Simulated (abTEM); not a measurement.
# P along [001]: contrast against defocus

P (space group Cmce, No. 64), with a = 3.328 Å, b = 11.223 Å and c = 4.521 Å. Simulated picture (abTEM, multislice) for a parallel beam of 200 keV electrons through 14 Å of crystal, with a spherical aberration of 2.0 µm and a 35 mrad aperture. Underfocus counts as positive. On the right, the intensity at the marked columns in five pictures at separate settings of the focus.

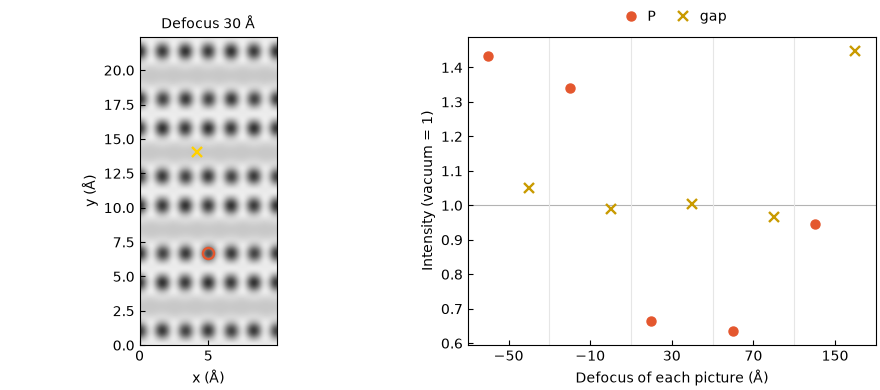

The P column is dark at a defocus of 70 Å (0.64 of the vacuum level) and bright at −50 Å (1.43). Whether atoms look dark or bright is a matter of focus, which is why such pictures are read beside a simulation. In the picture shown, the darkest of these places is the P column (0.66) and the brightest the gap (1.00).

Cost of the run (abTEM, HRTEM image, P): 4.7 s of wall time on 1 thread of Arm Neoverse V2, shared host.
